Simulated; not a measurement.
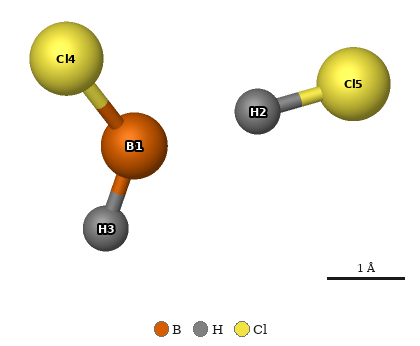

Fig. 1: The structure as given in the input (ball-and-stick view, seen at an oblique angle; atoms are numbered from 1 in the order of the input). Bond lengths as drawn: B–Cl 1.71 Å, B–H 1.19 Å and Cl–H 1.36 Å.

**Run report: BH2Cl2, molecular dynamics (part 1 of 3)**

BH2Cl2, multiplicity 2, computed with UKS BHLYP/def2-SVP.

It belongs to a series of runs on one base structure; here: dynamics from the highest image of the converged band. Figures and captions count atoms from 1; the log counts them from 0 in places.

## Input
```yaml
crystal:
  periodic: [false, false, false]
  atoms:
    - { symbol: B, position_ang: [-0.004988, -0.000752, -0.101068] }
    - { symbol: H, position_ang: [-0.054631, -0.00187, 1.645724] }
    - { symbol: H, position_ang: [1.077367, 0.000811, -0.600239] }
    - { symbol: Cl, position_ang: [-1.497082, 0.0005, -0.926413] }
    - { symbol: Cl, position_ang: [-0.100963, 0.001311, 3.006997] }
magnetization:
  spin_polarized: true
  initial_magnetization: 1
basis:
  gaussian: { orbitals: def2-SVP }
hamiltonian:
  xc: { name: BHLYP }
md:
  timestep: 0.5
  n_steps: 200
  ensemble: nve
  temperature: 100.0
  initial_velocities: maxwell_boltzmann
  seed: 11586
```

Hardware: 1 thread of Arm Neoverse V1, 24 GiB of memory available, shared host.

Run as:
```bash
dft run input.yaml --threads 1 --pin off --max-ram 2048MiB --backend cpu --events-out ev --progress --plain --runs-dir out
```

## The program's output
```
Engine: dft, aarch64-unknown-linux-gnu
Functional definition: BHLYP
  parameter a = 0.5
  exchange = (1 - a)*b88_x + a*exact_x
  correlation = lyp_c
615 factors; integrals over basis functions are off by at most 3.9e-4 eV
mean field evaluation 1: about -25743.3731 eV, gradient 8.2e0 eV
mean field evaluation 2: about -25743.8263 eV, gradient 5.0e0 eV
mean field evaluation 4: about -25743.9718 eV, gradient 4.4e-1 eV
mean field evaluation 8: about -25744.0225 eV, gradient 1.9e-2 eV
mean field evaluation 16: about -25744.0225 eV, gradient 3.2e-5 eV
mean field -25744.02251130 eV, -946.0753773650 hartree, gradient 3.2e-5 eV, S^2 0.756340; 0 other end points of the search recorded, 0 dependent functions left out
the calculation of the forces begins
reference -25744.02265462 eV, -946.0753826320 hartree; 21, 20 occupied and 39, 40 virtual orbitals, 615 factors
md step     0: t =     0.00 fs  T =   100.0 K  F+E_penalty+E_count = -25744.02251130 eV  E_kin = 0.038778 eV  conserved = -25743.98373330 eV  (30 SCF iters)
these checks for a lower state are left out or cut short: starts, cluster_reference, orbital_swaps, neighbouring_geometries, increment
615 factors; integrals over basis functions are off by at most 3.7e-4 eV
mean field -25744.02092904 eV, -946.0753192180 hartree, gradient 1.6e-5 eV, S^2 0.756398; 0 other end points of the search recorded, 0 dependent functions left out
the calculation of the forces begins
reference -25744.02107220 eV, -946.0753244790 hartree; 21, 20 occupied and 39, 40 virtual orbitals, 615 factors
md step     1: t =     0.50 fs  T =    96.0 K  F+E_penalty+E_count = -25744.02092904 eV  E_kin = 0.037208 eV  conserved = -25743.98372092 eV  (31 SCF iters)
[... from here on the SCF iterations and repeated set-up lines of each step are left out, up to the last step ...]
md step     2: t =     1.00 fs  T =    84.7 K  F+E_penalty+E_count = -25744.01648390 eV  E_kin = 0.032827 eV  conserved = -25743.98365650 eV  (31 SCF iters)
md step     3: t =     1.50 fs  T =    68.8 K  F+E_penalty+E_count = -25744.01023848 eV  E_kin = 0.026685 eV  conserved = -25743.98355379 eV  (32 SCF iters)
md step     4: t =     2.00 fs  T =    52.6 K  F+E_penalty+E_count = -25744.00383469 eV  E_kin = 0.020392 eV  conserved = -25743.98344287 eV  (32 SCF iters)
md step     5: t =     2.50 fs  T =    40.4 K  F+E_penalty+E_count = -25743.99902126 eV  E_kin = 0.015660 eV  conserved = -25743.98336122 eV  (31 SCF iters)
md step     6: t =     3.00 fs  T =    35.4 K  F+E_penalty+E_count = -25743.99707669 eV  E_kin = 0.013738 eV  conserved = -25743.98333844 eV  (31 SCF iters)
md step     7: t =     3.50 fs  T =    38.6 K  F+E_penalty+E_count = -25743.99835769 eV  E_kin = 0.014975 eV  conserved = -25743.98338255 eV  (31 SCF iters)
md step     8: t =     4.00 fs  T =    48.2 K  F+E_penalty+E_count = -25744.00217742 eV  E_kin = 0.018701 eV  conserved = -25743.98347608 eV  (31 SCF iters)
md step     9: t =     4.50 fs  T =    60.6 K  F+E_penalty+E_count = -25744.00707136 eV  E_kin = 0.023487 eV  conserved = -25743.98358449 eV  (30 SCF iters)
md step    10: t =     5.00 fs  T =    71.3 K  F+E_penalty+E_count = -25744.01132531 eV  E_kin = 0.027653 eV  conserved = -25743.98367195 eV  (31 SCF iters)
md step    11: t =     5.50 fs  T =    76.9 K  F+E_penalty+E_count = -25744.01353351 eV  E_kin = 0.029820 eV  conserved = -25743.98371386 eV  (30 SCF iters)
md step    12: t =     6.00 fs  T =    75.5 K  F+E_penalty+E_count = -25744.01298396 eV  E_kin = 0.029280 eV  conserved = -25743.98370391 eV  (31 SCF iters)
md step    13: t =     6.50 fs  T =    67.4 K  F+E_penalty+E_count = -25744.00977430 eV  E_kin = 0.026123 eV  conserved = -25743.98365095 eV  (31 SCF iters)
md step    14: t =     7.00 fs  T =    54.5 K  F+E_penalty+E_count = -25744.00468765 eV  E_kin = 0.021115 eV  conserved = -25743.98357271 eV  (32 SCF iters)
md step    15: t =     7.50 fs  T =    39.8 K  F+E_penalty+E_count = -25743.99892177 eV  E_kin = 0.015432 eV  conserved = -25743.98348940 eV  (31 SCF iters)
md step    16: t =     8.00 fs  T =    26.7 K  F+E_penalty+E_count = -25743.99377362 eV  E_kin = 0.010355 eV  conserved = -25743.98341862 eV  (31 SCF iters)
md step    17: t =     8.50 fs  T =    18.0 K  F+E_penalty+E_count = -25743.99035618 eV  E_kin = 0.006983 eV  conserved = -25743.98337321 eV  (31 SCF iters)
md step    18: t =     9.00 fs  T =    15.5 K  F+E_penalty+E_count = -25743.98938775 eV  E_kin = 0.006027 eV  conserved = -25743.98336058 eV  (31 SCF iters)
md step    19: t =     9.50 fs  T =    19.8 K  F+E_penalty+E_count = -25743.99106908 eV  E_kin = 0.007686 eV  conserved = -25743.98338260 eV  (33 SCF iters)
md step    20: t =    10.00 fs  T =    30.0 K  F+E_penalty+E_count = -25743.99505070 eV  E_kin = 0.011615 eV  conserved = -25743.98343603 eV  (31 SCF iters)
md step    21: t =    10.50 fs  T =    43.8 K  F+E_penalty+E_count = -25744.00048888 eV  E_kin = 0.016977 eV  conserved = -25743.98351201 eV  (31 SCF iters)
md step    22: t =    11.00 fs  T =    58.3 K  F+E_penalty+E_count = -25744.00619070 eV  E_kin = 0.022594 eV  conserved = -25743.98359654 eV  (32 SCF iters)
md step    23: t =    11.50 fs  T =    70.1 K  F+E_penalty+E_count = -25744.01084264 eV  E_kin = 0.027171 eV  conserved = -25743.98367136 eV  (30 SCF iters)
md step    24: t =    12.00 fs  T =    76.3 K  F+E_penalty+E_count = -25744.01330321 eV  E_kin = 0.029587 eV  conserved = -25743.98371646 eV  (31 SCF iters)
md step    25: t =    12.50 fs  T =    75.3 K  F+E_penalty+E_count = -25744.01291399 eV  E_kin = 0.029198 eV  conserved = -25743.98371552 eV  (31 SCF iters)
md step    26: t =    13.00 fs  T =    67.3 K  F+E_penalty+E_count = -25744.00974679 eV  E_kin = 0.026085 eV  conserved = -25743.98366216 eV  (31 SCF iters)
md step    27: t =    13.50 fs  T =    54.5 K  F+E_penalty+E_count = -25744.00468685 eV  E_kin = 0.021120 eV  conserved = -25743.98356667 eV  (30 SCF iters)
md step    28: t =    14.00 fs  T =    40.8 K  F+E_penalty+E_count = -25743.99926372 eV  E_kin = 0.015808 eV  conserved = -25743.98345574 eV  (31 SCF iters)
md step    29: t =    14.50 fs  T =    30.6 K  F+E_penalty+E_count = -25743.99522711 eV  E_kin = 0.011861 eV  conserved = -25743.98336619 eV  (30 SCF iters)
md step    30: t =    15.00 fs  T =    27.5 K  F+E_penalty+E_count = -25743.99397793 eV  E_kin = 0.010647 eV  conserved = -25743.98333055 eV  (30 SCF iters)
md step    31: t =    15.50 fs  T =    32.8 K  F+E_penalty+E_count = -25743.99607149 eV  E_kin = 0.012709 eV  conserved = -25743.98336238 eV  (31 SCF iters)
md step    32: t =    16.00 fs  T =    45.3 K  F+E_penalty+E_count = -25744.00101116 eV  E_kin = 0.017561 eV  conserved = -25743.98344982 eV  (31 SCF iters)
md step    33: t =    16.50 fs  T =    61.5 K  F+E_penalty+E_count = -25744.00742888 eV  E_kin = 0.023868 eV  conserved = -25743.98356130 eV  (31 SCF iters)
md step    34: t =    17.00 fs  T =    77.1 K  F+E_penalty+E_count = -25744.01356666 eV  E_kin = 0.029907 eV  conserved = -25743.98365999 eV  (31 SCF iters)
md step    35: t =    17.50 fs  T =    88.0 K  F+E_penalty+E_count = -25744.01784509 eV  E_kin = 0.034127 eV  conserved = -25743.98371816 eV  (30 SCF iters)
md step    36: t =    18.00 fs  T =    91.7 K  F+E_penalty+E_count = -25744.01930074 eV  E_kin = 0.035576 eV  conserved = -25743.98372469 eV  (31 SCF iters)
md step    37: t =    18.50 fs  T =    87.9 K  F+E_penalty+E_count = -25744.01777223 eV  E_kin = 0.034087 eV  conserved = -25743.98368480 eV  (31 SCF iters)
md step    38: t =    19.00 fs  T =    77.9 K  F+E_penalty+E_count = -25744.01383483 eV  E_kin = 0.030221 eV  conserved = -25743.98361401 eV  (30 SCF iters)
md step    39: t =    19.50 fs  T =    64.6 K  F+E_penalty+E_count = -25744.00856598 eV  E_kin = 0.025034 eV  conserved = -25743.98353176 eV  (32 SCF iters)
md step    40: t =    20.00 fs  T =    51.0 K  F+E_penalty+E_count = -25744.00324226 eV  E_kin = 0.019786 eV  conserved = -25743.98345602 eV  (32 SCF iters)
md step    41: t =    20.50 fs  T =    40.4 K  F+E_penalty+E_count = -25743.99905035 eV  E_kin = 0.015649 eV  conserved = -25743.98340116 eV  (32 SCF iters)
md step    42: t =    21.00 fs  T =    34.8 K  F+E_penalty+E_count = -25743.99685726 eV  E_kin = 0.013481 eV  conserved = -25743.98337586 eV  (32 SCF iters)
md step    43: t =    21.50 fs  T =    35.3 K  F+E_penalty+E_count = -25743.99706334 eV  E_kin = 0.013679 eV  conserved = -25743.98338394 eV  (32 SCF iters)
md step    44: t =    22.00 fs  T =    41.6 K  F+E_penalty+E_count = -25743.99953928 eV  E_kin = 0.016115 eV  conserved = -25743.98342403 eV  (32 SCF iters)
md step    45: t =    22.50 fs  T =    52.0 K  F+E_penalty+E_count = -25744.00364926 eV  E_kin = 0.020160 eV  conserved = -25743.98348957 eV  (31 SCF iters)
md step    46: t =    23.00 fs  T =    63.9 K  F+E_penalty+E_count = -25744.00836032 eV  E_kin = 0.024792 eV  conserved = -25743.98356869 eV  (32 SCF iters)
md step    47: t =    23.50 fs  T =    74.2 K  F+E_penalty+E_count = -25744.01243665 eV  E_kin = 0.028792 eV  conserved = -25743.98364481 eV  (32 SCF iters)
md step    48: t =    24.00 fs  T =    80.0 K  F+E_penalty+E_count = -25744.01470701 eV  E_kin = 0.031008 eV  conserved = -25743.98369857 eV  (32 SCF iters)
md step    49: t =    24.50 fs  T =    79.1 K  F+E_penalty+E_count = -25744.01436966 eV  E_kin = 0.030658 eV  conserved = -25743.98371206 eV  (31 SCF iters)
md step    50: t =    25.00 fs  T =    71.2 K  F+E_penalty+E_count = -25744.01126631 eV  E_kin = 0.027591 eV  conserved = -25743.98367515 eV  (31 SCF iters)
md step    51: t =    25.50 fs  T =    57.9 K  F+E_penalty+E_count = -25744.00602771 eV  E_kin = 0.022436 eV  conserved = -25743.98359193 eV  (31 SCF iters)
md step    52: t =    26.00 fs  T =    42.6 K  F+E_penalty+E_count = -25743.99999545 eV  E_kin = 0.016512 eV  conserved = -25743.98348373 eV  (32 SCF iters)
md step    53: t =    26.50 fs  T =    29.6 K  F+E_penalty+E_count = -25743.99488079 eV  E_kin = 0.011496 eV  conserved = -25743.98338488 eV  (30 SCF iters)
md step    54: t =    27.00 fs  T =    23.0 K  F+E_penalty+E_count = -25743.99223182 eV  E_kin = 0.008901 eV  conserved = -25743.98333049 eV  (31 SCF iters)
md step    55: t =    27.50 fs  T =    24.6 K  F+E_penalty+E_count = -25743.99289585 eV  E_kin = 0.009555 eV  conserved = -25743.98334118 eV  (31 SCF iters)
md step    56: t =    28.00 fs  T =    34.3 K  F+E_penalty+E_count = -25743.99670595 eV  E_kin = 0.013293 eV  conserved = -25743.98341325 eV  (31 SCF iters)
md step    57: t =    28.50 fs  T =    49.0 K  F+E_penalty+E_count = -25744.00253749 eV  E_kin = 0.019017 eV  conserved = -25743.98352041 eV  (32 SCF iters)
md step    58: t =    29.00 fs  T =    64.7 K  F+E_penalty+E_count = -25744.00870819 eV  E_kin = 0.025082 eV  conserved = -25743.98362611 eV  (32 SCF iters)
md step    59: t =    29.50 fs  T =    77.0 K  F+E_penalty+E_count = -25744.01353955 eV  E_kin = 0.029841 eV  conserved = -25743.98369873 eV  (32 SCF iters)
md step    60: t =    30.00 fs  T =    82.9 K  F+E_penalty+E_count = -25744.01585107 eV  E_kin = 0.032129 eV  conserved = -25743.98372162 eV  (32 SCF iters)
md step    61: t =    30.50 fs  T =    81.3 K  F+E_penalty+E_count = -25744.01522995 eV  E_kin = 0.031535 eV  conserved = -25743.98369530 eV  (32 SCF iters)
md step    62: t =    31.00 fs  T =    73.3 K  F+E_penalty+E_count = -25744.01203938 eV  E_kin = 0.028407 eV  conserved = -25743.98363262 eV  (32 SCF iters)
md step    63: t =    31.50 fs  T =    61.1 K  F+E_penalty+E_count = -25744.00722789 eV  E_kin = 0.023676 eV  conserved = -25743.98355236 eV  (32 SCF iters)
md step    64: t =    32.00 fs  T =    47.9 K  F+E_penalty+E_count = -25744.00203920 eV  E_kin = 0.018566 eV  conserved = -25743.98347336 eV  (32 SCF iters)
md step    65: t =    32.50 fs  T =    36.9 K  F+E_penalty+E_count = -25743.99771303 eV  E_kin = 0.014302 eV  conserved = -25743.98341106 eV  (32 SCF iters)
md step    66: t =    33.00 fs  T =    30.6 K  F+E_penalty+E_count = -25743.99523481 eV  E_kin = 0.011859 eV  conserved = -25743.98337604 eV  (31 SCF iters)
md step    67: t =    33.50 fs  T =    30.4 K  F+E_penalty+E_count = -25743.99516125 eV  E_kin = 0.011787 eV  conserved = -25743.98337390 eV  (31 SCF iters)
md step    68: t =    34.00 fs  T =    36.4 K  F+E_penalty+E_count = -25743.99752886 eV  E_kin = 0.014124 eV  conserved = -25743.98340483 eV  (32 SCF iters)
md step    69: t =    34.50 fs  T =    47.4 K  F+E_penalty+E_count = -25744.00184801 eV  E_kin = 0.018384 eV  conserved = -25743.98346445 eV  (32 SCF iters)
md step    70: t =    35.00 fs  T =    61.0 K  F+E_penalty+E_count = -25744.00718032 eV  E_kin = 0.023638 eV  conserved = -25743.98354248 eV  (31 SCF iters)
md step    71: t =    35.50 fs  T =    74.0 K  F+E_penalty+E_count = -25744.01230461 eV  E_kin = 0.028681 eV  conserved = -25743.98362394 eV  (32 SCF iters)
md step    72: t =    36.00 fs  T =    83.2 K  F+E_penalty+E_count = -25744.01596201 eV  E_kin = 0.032272 eV  conserved = -25743.98368989 eV  (32 SCF iters)
md step    73: t =    36.50 fs  T =    86.2 K  F+E_penalty+E_count = -25744.01715723 eV  E_kin = 0.033436 eV  conserved = -25743.98372098 eV  (32 SCF iters)
md step    74: t =    37.00 fs  T =    81.9 K  F+E_penalty+E_count = -25744.01545767 eV  E_kin = 0.031754 eV  conserved = -25743.98370336 eV  (31 SCF iters)
md step    75: t =    37.50 fs  T =    71.1 K  F+E_penalty+E_count = -25744.01119866 eV  E_kin = 0.027563 eV  conserved = -25743.98363554 eV  (32 SCF iters)
md step    76: t =    38.00 fs  T =    56.6 K  F+E_penalty+E_count = -25744.00549101 eV  E_kin = 0.021958 eV  conserved = -25743.98353335 eV  (32 SCF iters)
md step    77: t =    38.50 fs  T =    42.6 K  F+E_penalty+E_count = -25743.99996323 eV  E_kin = 0.016535 eV  conserved = -25743.98342805 eV  (32 SCF iters)
md step    78: t =    39.00 fs  T =    33.3 K  F+E_penalty+E_count = -25743.99627099 eV  E_kin = 0.012914 eV  conserved = -25743.98335661 eV  (32 SCF iters)
md step    79: t =    39.50 fs  T =    31.4 K  F+E_penalty+E_count = -25743.99552970 eV  E_kin = 0.012184 eV  conserved = -25743.98334598 eV  (31 SCF iters)
md step    80: t =    40.00 fs  T =    37.4 K  F+E_penalty+E_count = -25743.99790449 eV  E_kin = 0.014504 eV  conserved = -25743.98340035 eV  (32 SCF iters)
md step    81: t =    40.50 fs  T =    49.1 K  F+E_penalty+E_count = -25744.00254663 eV  E_kin = 0.019048 eV  conserved = -25743.98349887 eV  (32 SCF iters)
md step    82: t =    41.00 fs  T =    62.7 K  F+E_penalty+E_count = -25744.00790898 eV  E_kin = 0.024303 eV  conserved = -25743.98360623 eV  (32 SCF iters)
md step    83: t =    41.50 fs  T =    73.8 K  F+E_penalty+E_count = -25744.01229111 eV  E_kin = 0.028604 eV  conserved = -25743.98368755 eV  (32 SCF iters)
md step    84: t =    42.00 fs  T =    79.1 K  F+E_penalty+E_count = -25744.01438150 eV  E_kin = 0.030661 eV  conserved = -25743.98372077 eV  (31 SCF iters)
md step    85: t =    42.50 fs  T =    77.1 K  F+E_penalty+E_count = -25744.01360463 eV  E_kin = 0.029902 eV  conserved = -25743.98370216 eV  (31 SCF iters)
md step    86: t =    43.00 fs  T =    68.5 K  F+E_penalty+E_count = -25744.01019604 eV  E_kin = 0.026553 eV  conserved = -25743.98364255 eV  (31 SCF iters)
md step    87: t =    43.50 fs  T =    55.4 K  F+E_penalty+E_count = -25744.00504756 eV  E_kin = 0.021487 eV  conserved = -25743.98356059 eV  (31 SCF iters)
md step    88: t =    44.00 fs  T =    41.1 K  F+E_penalty+E_count = -25743.99942120 eV  E_kin = 0.015945 eV  conserved = -25743.98347640 eV  (31 SCF iters)
md step    89: t =    44.50 fs  T =    28.9 K  F+E_penalty+E_count = -25743.99463165 eV  E_kin = 0.011224 eV  conserved = -25743.98340723 eV  (31 SCF iters)
md step    90: t =    45.00 fs  T =    21.7 K  F+E_penalty+E_count = -25743.99176848 eV  E_kin = 0.008403 eV  conserved = -25743.98336535 eV  (31 SCF iters)
md step    91: t =    45.50 fs  T =    21.0 K  F+E_penalty+E_count = -25743.99149477 eV  E_kin = 0.008137 eV  conserved = -25743.98335750 eV  (31 SCF iters)
md step    92: t =    46.00 fs  T =    27.2 K  F+E_penalty+E_count = -25743.99393494 eV  E_kin = 0.010550 eV  conserved = -25743.98338495 eV  (31 SCF iters)
md step    93: t =    46.50 fs  T =    39.2 K  F+E_penalty+E_count = -25743.99865333 eV  E_kin = 0.015210 eV  conserved = -25743.98344358 eV  (31 SCF iters)
md step    94: t =    47.00 fs  T =    54.7 K  F+E_penalty+E_count = -25744.00472335 eV  E_kin = 0.021199 eV  conserved = -25743.98352392 eV  (31 SCF iters)
md step    95: t =    47.50 fs  T =    70.3 K  F+E_penalty+E_count = -25744.01088563 eV  E_kin = 0.027275 eV  conserved = -25743.98361074 eV  (31 SCF iters)
md step    96: t =    48.00 fs  T =    82.8 K  F+E_penalty+E_count = -25744.01579152 eV  E_kin = 0.032106 eV  conserved = -25743.98368525 eV  (31 SCF iters)
md step    97: t =    48.50 fs  T =    89.2 K  F+E_penalty+E_count = -25744.01830561 eV  E_kin = 0.034578 eV  conserved = -25743.98372728 eV  (31 SCF iters)
md step    98: t =    49.00 fs  T =    87.9 K  F+E_penalty+E_count = -25744.01781816 eV  E_kin = 0.034097 eV  conserved = -25743.98372106 eV  (31 SCF iters)
md step    99: t =    49.50 fs  T =    79.5 K  F+E_penalty+E_count = -25744.01448058 eV  E_kin = 0.030818 eV  conserved = -25743.98366260 eV  (31 SCF iters)
md step   100: t =    50.00 fs  T =    66.3 K  F+E_penalty+E_count = -25744.00925842 eV  E_kin = 0.025694 eV  conserved = -25743.98356395 eV  (31 SCF iters)
md step   101: t =    50.50 fs  T =    52.3 K  F+E_penalty+E_count = -25744.00372823 eV  E_kin = 0.020274 eV  conserved = -25743.98345389 eV  (30 SCF iters)
md step   102: t =    51.00 fs  T =    41.9 K  F+E_penalty+E_count = -25743.99962447 eV  E_kin = 0.016255 eV  conserved = -25743.98336936 eV  (32 SCF iters)
md step   103: t =    51.50 fs  T =    38.5 K  F+E_penalty+E_count = -25743.99826974 eV  E_kin = 0.014929 eV  conserved = -25743.98334095 eV  (32 SCF iters)
md step   104: t =    52.00 fs  T =    43.1 K  F+E_penalty+E_count = -25744.00010962 eV  E_kin = 0.016731 eV  conserved = -25743.98337838 eV  (32 SCF iters)
md step   105: t =    52.50 fs  T =    54.4 K  F+E_penalty+E_count = -25744.00456065 eV  E_kin = 0.021094 eV  conserved = -25743.98346682 eV  (32 SCF iters)
md step   106: t =    53.00 fs  T =    68.8 K  F+E_penalty+E_count = -25744.01023697 eV  E_kin = 0.026663 eV  conserved = -25743.98357371 eV  (32 SCF iters)
md step   107: t =    53.50 fs  T =    82.0 K  F+E_penalty+E_count = -25744.01544760 eV  E_kin = 0.031784 eV  conserved = -25743.98366374 eV  (31 SCF iters)
```

The BHLYP/def2-SVP dynamics run behind this (5 atoms in its input) took 8.6 min of wall time on one thread of Arm Neoverse V1. The machine was shared, so the time is rough. The program was a development build.
